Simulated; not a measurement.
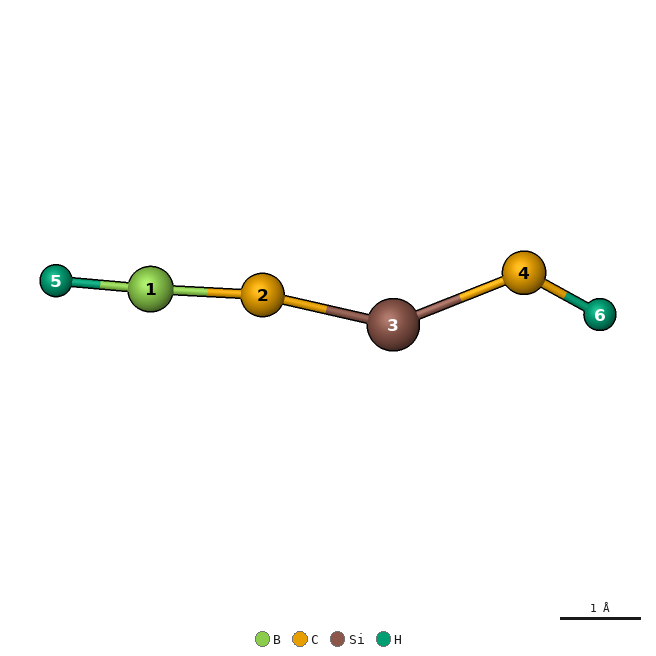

Numbered structure. State: charge +1, singlet. The geometry was computed by an optimisation with PBE-D4/def2-SVP. No frequency run is at hand to confirm it as a minimum.

What are the angles C2–B1–H5, B1–C2–Si3, C2–Si3–C4, Si3–C4–H6?

```
    angle  degrees
 C2–B1–H5    177.8
B1–C2–Si3    169.6
C2–Si3–C4    143.9
Si3–C4–H6    127.0
```

Cost: the calculation behind this (6 atoms in its input) needed 23 s of wall time on 2 threads of Arm Neoverse V1. The host was shared, and the program was a development build.
